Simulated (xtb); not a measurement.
# Run report: C5H10O, energy and gradient calculation

System: C5H10O (tetrahydropyran), multiplicity 3.
Method: GFN0-xTB (xtb 6.7.1).

The geometry is that of the parent species in another charge or spin state. The geometry comes from this level: GFN2-xTB.

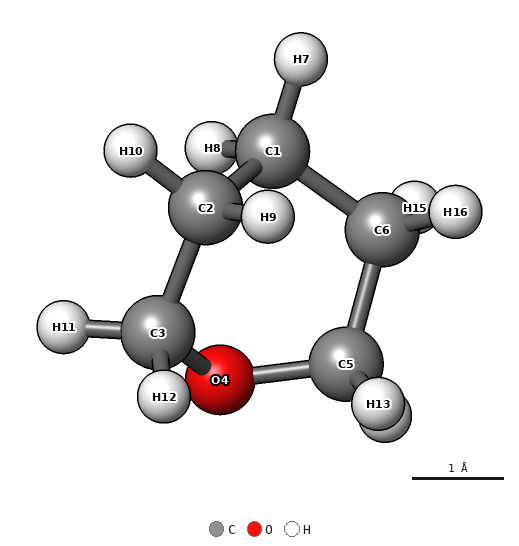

*The structure as given in the input (ball-and-stick view, seen at a tilt; atoms are numbered from 1 in the order of the input).*

### Input file (start.xyz)
```
16

C     -0.391190     0.071760     1.199520
C      1.062270    -0.083370     0.762890
C      1.106490    -0.978310    -0.488020
O     -0.133160    -1.029750    -1.161370
C     -0.730380     0.239550    -1.276140
C     -1.167800     0.792700     0.095370
H     -0.458360     0.627600     2.135120
H     -0.819220    -0.919820     1.357390
H      1.475060     0.902580     0.539280
H      1.662470    -0.527480     1.556710
H      1.323390    -2.014940    -0.220420
H      1.888990    -0.625340    -1.179120
H     -0.026980     0.934020    -1.761060
H     -1.587240     0.102440    -1.938540
H     -2.237390     0.644250     0.243000
H     -0.966960     1.864120     0.135390
```

Run on 1 thread of AMD EPYC (Zen 3), 360 GiB of memory available, shared host.

Launched with:
```bash
xtb --gfn 0 --grad --uhf 2 --json -P 1 -- start.xyz > xtb.out
```

### The program's output
```
* xtb version 6.7.1
   ID    Z sym.   atoms
    1    6 C      1-3, 5, 6
    2    8 O      4
    3    1 H      7-16

           -------------------------------------------------
          |                Calculation Setup                |
           -------------------------------------------------

          program call               : xtb --gfn 0 --grad --uhf 2 --json -P 1 -- start.xyz
          coordinate file            : start.xyz
          omp threads                :                     1

           -------------------------------------------------
          |                 G F N 0 - x T B                 |
           -------------------------------------------------

      * Hamiltonian:
        H0-scaling (s, p, d)           2.000000    2.486800    2.270000
        zeta-weighting                 1.000000
      * Dispersion:
        s8                             2.850000
        a1                             0.800000
        a2                             4.600000
        s9                             0.000000
      * Repulsion:
        kExp                           1.500000
        rExp                           1.000000
      * Coulomb:
        alpha                          0.000000
        third order                    atomic
        anisotropic                    false
      * Polar bond correction:
        rad-shift                      0.053700
        strength                      -0.012900
        en-exp                         3.484700
        en-scale                       0.509700

          ...................................................
          :                      SETUP                      :
          :.................................................:
          :  # basis functions                  44          :
          :  # atomic orbitals                  44          :
          :  # shells                           32          :
          :  # electrons                        36          :
          :  electronic temp.          300.0000000     K    :
          :  accuracy                    1.0000000          :
          :  -> integral cutoff          0.2500000E+02      :
          :  -> integral neglect         0.1000000E-07      :
          ...................................................
  Checking positiv definite overlap ...  done.

         #    Occupation            Energy/Eh            Energy/eV
      -------------------------------------------------------------
         1        2.0000           -0.6784514             -18.4616
       ...           ...                  ...                  ...
        13        2.0000           -0.4991864             -13.5836
        14        2.0000           -0.4982020             -13.5568
        15        2.0000           -0.4879252             -13.2771
        16        2.0000           -0.4697076             -12.7814
        17        2.0000           -0.4489196             -12.2157
        18        1.0000           -0.4036932             -10.9851
        19        0.9528           -0.1454225              -3.9571 (HOMO)
        20        0.0472           -0.1397142              -3.8018 (LUMO)
        21        0.0000           -0.1304771              -3.5505
        22        0.0000           -0.1281573              -3.4873
        23                         -0.1188115              -3.2330
        24                         -0.1053972              -2.8680
       ...                                ...                  ...
        44                          0.3991443              10.8613
      -------------------------------------------------------------
                  HL-Gap            0.0057083 Eh            0.1553 eV
             Fermi-level            0.0000000 Eh            0.0000 eV

 EHT (total)                   0 d,  0 h,  0 min,  0.010 sec
 EHT setup                      ...        0 min,  0.000 sec (  1.807%)
 Coordination number            ...        0 min,  0.000 sec (  0.689%)
 EEQ model density              ...        0 min,  0.000 sec (  1.105%)
 D4 Dispersion                  ...        0 min,  0.000 sec (  3.182%)
 Integral evaluation            ...        0 min,  0.003 sec ( 28.353%)
 Cholesky factorization         ...        0 min,  0.000 sec (  1.221%)
 Zeroth order Hamiltonian       ...        0 min,  0.001 sec (  9.116%)
 Gradient calculation           ...        0 min,  0.005 sec ( 49.953%)

         :::::::::::::::::::::::::::::::::::::::::::::::::::::
         ::                     SUMMARY                     ::
         :::::::::::::::::::::::::::::::::::::::::::::::::::::
         :: total energy             -19.131271289673 Eh    ::
         :: gradient norm              0.044040202182 Eh/a0 ::
         :: HOMO-LUMO gap              0.155331280568 eV    ::
         ::.................................................::
         :: H0 energy                -19.322070248245 Eh    ::
         :: repulsion energy           0.247275585440 Eh    ::
         :: electrostat energy        -0.026581592265 Eh    ::
         :: -> Gsolv                   0.000000000000 Eh    ::
         ::    -> Gsasa                0.000000000000 Eh    ::
         ::    -> Gshift               0.000000000000 Eh    ::
         :: dispersion energy         -0.004727948232 Eh    ::
         :: short-range corr.         -0.025167086371 Eh    ::
         :: add. restraining           0.000000000000 Eh    ::
         :: total charge               0.000000000000 e     ::
         :::::::::::::::::::::::::::::::::::::::::::::::::::::

           -------------------------------------------------
          |                Property Printout                |
           -------------------------------------------------

    * Orbital Energies and Occupations

         #    Occupation            Energy/Eh            Energy/eV
      -------------------------------------------------------------
         1        2.0000           -0.6784514             -18.4616
       ...           ...                  ...                  ...
         7        2.0000           -0.5716422             -15.5552
         8        2.0000           -0.5636076             -15.3365
         9        2.0000           -0.5522646             -15.0279
        10        2.0000           -0.5291821             -14.3998
        11        2.0000           -0.5202215             -14.1559
        12        2.0000           -0.5069523             -13.7949
        13        2.0000           -0.4991864             -13.5836
        14        2.0000           -0.4982020             -13.5568
        15        2.0000           -0.4879252             -13.2771
        16        2.0000           -0.4697076             -12.7814
        17        2.0000           -0.4489196             -12.2157
        18        1.0000           -0.4036932             -10.9851
        19        0.9528           -0.1454225              -3.9571 (HOMO)
        20        0.0472           -0.1397142              -3.8018 (LUMO)
        21        0.0000           -0.1304771              -3.5505
        22        0.0000           -0.1281573              -3.4873
        23                         -0.1188115              -3.2330
        24                         -0.1053972              -2.8680
        25                         -0.1011577              -2.7526
        26                         -0.0905560              -2.4642
        27                         -0.0850430              -2.3141
        28                         -0.0626618              -1.7051
        29                         -0.0478725              -1.3027
        30                         -0.0109592              -0.2982
       ...                                ...                  ...
        44                          0.3991443              10.8613
      -------------------------------------------------------------
                  HL-Gap            0.0057083 Eh            0.1553 eV
             Fermi-level            0.0000000 Eh            0.0000 eV

     #   Z          covCN         q      C6AA      α(0)
     1   6 C        3.807    -0.096    24.987     7.203
     2   6 C        3.803    -0.194    27.190     7.514
     3   6 C        3.710     0.104    21.248     6.664
     4   8 O        1.700    -0.385    20.373     6.107
     5   6 C        3.709     0.116    21.033     6.631
     6   6 C        3.802    -0.188    27.052     7.495
     7   1 H        0.924     0.062     2.179     2.309
     8   1 H        0.924     0.096     1.826     2.113
     9   1 H        0.924     0.083     1.945     2.181
    10   1 H        0.925     0.072     2.059     2.244
    11   1 H        0.924     0.054     2.273     2.358
    12   1 H        0.923     0.038     2.481     2.463
    13   1 H        0.923     0.035     2.521     2.483
    14   1 H        0.924     0.048     2.339     2.392
    15   1 H        0.925     0.081     1.972     2.196
    16   1 H        0.924     0.073     2.049     2.239

 Mol. C6AA /au·bohr⁶  :       1913.130783
 Mol. C8AA /au·bohr⁸  :      41374.076319
 Mol. α(0) /au        :         64.592178

Wiberg/Mayer (AO) data.
largest (>0.10) Wiberg bond orders for each atom

 ---------------------------------------------------------------------------
     #   Z sym  total        # sym  WBO       # sym  WBO       # sym  WBO
 ---------------------------------------------------------------------------
     1   6 C    3.985 --     6 C    1.008     2 C    0.996     7 H    0.959
                             8 H    0.956
     2   6 C    3.983 --     1 C    0.996    10 H    0.964     3 C    0.962
                             9 H    0.957
     3   6 C    3.953 --     4 O    1.055    11 H    0.967     2 C    0.962
                            12 H    0.929
     4   8 O    2.376 --     3 C    1.055     5 C    1.051
     5   6 C    3.956 --     4 O    1.051    14 H    0.965     6 C    0.935
                            13 H    0.932
     6   6 C    3.980 --     1 C    1.008    15 H    0.977    16 H    0.976
                             5 C    0.935
     7   1 H    1.144 --     1 C    0.959
     8   1 H    1.300 --     1 C    0.956     9 H    0.113
     9   1 H    1.267 --     2 C    0.957     8 H    0.113
    10   1 H    1.070 --     2 C    0.964
    11   1 H    1.066 --     3 C    0.967
    12   1 H    0.988 --     3 C    0.929
    13   1 H    1.156 --     5 C    0.932
    14   1 H    1.083 --     5 C    0.965
    15   1 H    1.022 --     6 C    0.977
    16   1 H    1.009 --     6 C    0.976
 ---------------------------------------------------------------------------

Topologies differ in total number of bonds
Writing topology from bond orders to xtbtopo.mol

 dipole moment from electron density (au)
     X       Y       Z
   0.0746  -1.1662  -2.5620  total (Debye):    7.157

           -------------------------------------------------
          | TOTAL ENERGY              -19.131271289673 Eh   |
          | GRADIENT NORM               0.044040202182 Eh/α |
          | HOMO-LUMO GAP               0.155331280568 eV   |
           -------------------------------------------------

------------------------------------------------------------------------
------------------------------------------------------------------------
 total:
 *  cpu-time:     0 d,  0 h,  0 min,  0.043 sec
 * ratio c/w:     0.909 speedup
 SCF:
 *  cpu-time:     0 d,  0 h,  0 min,  0.010 sec
 * ratio c/w:     1.000 speedup
```

### Standard error
```
normal termination of xtb
```

### Summary

```tsv
quantity	value
outcome	converged
electrons treated	36
total energy	−19.131271 hartree
dispersion energy	−0.004728 hartree
basis functions	44
largest force	1.460 eV/Å
dipole moment	7.16 D
peak memory	0.069 GiB
```
